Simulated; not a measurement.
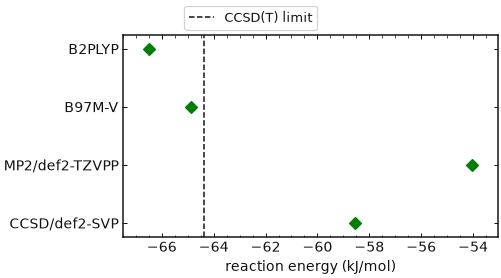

Electronic reaction energy of GeSi₂H₈ ([SiH3][GeH2][SiH3]) + H ([H]) [doublet] → GeSi₂H₇ ([SiH2][GeH2][SiH3]) [doublet] + H₂ ([H][H]) (SMILES in brackets) at several levels (functionals in def2-TZVPP unless a basis is named), isolated molecules at PBE0-D4 triple-zeta geometries, minima by their frequencies, no zero-point or thermal terms. The line is frozen-core CCSD(T) at the basis limit (MP2 extrapolated from triple and quadruple zeta, plus CCSD(T) less MP2 in a smaller set). B2PLYP holds a correlation term that converges slowly with the basis, so part of the distance to the limit is basis error. No dispersion term is added to B2PLYP. The distance of MP2/def2-TZVPP and CCSD/def2-SVP to the limit includes basis error.

Q: Which level comes closest to the line (CCSD(T) limit), and which misses most?

A: Closest B97M-V (−64.9 kJ/mol), against −64.4 kJ/mol; farthest MP2/def2-TZVPP (−54.0 kJ/mol).

Q: Give the values.

A:
| level | kJ/mol | less CCSD(T) limit |
| --- | --- | --- |
| B2PLYP | −66.5 | −2.1 |
| B97M-V | −64.9 | −0.5 |
| MP2/def2-TZVPP | −54.0 | 10.3 |
| CCSD/def2-SVP | −58.6 | 5.8 |
| CCSD(T) limit | −64.4 | 0.0 |

Known limits of this run: no scalar relativity up to krypton; outer-core shells are correlated without core-valence functions, which makes the correlated values less sure.
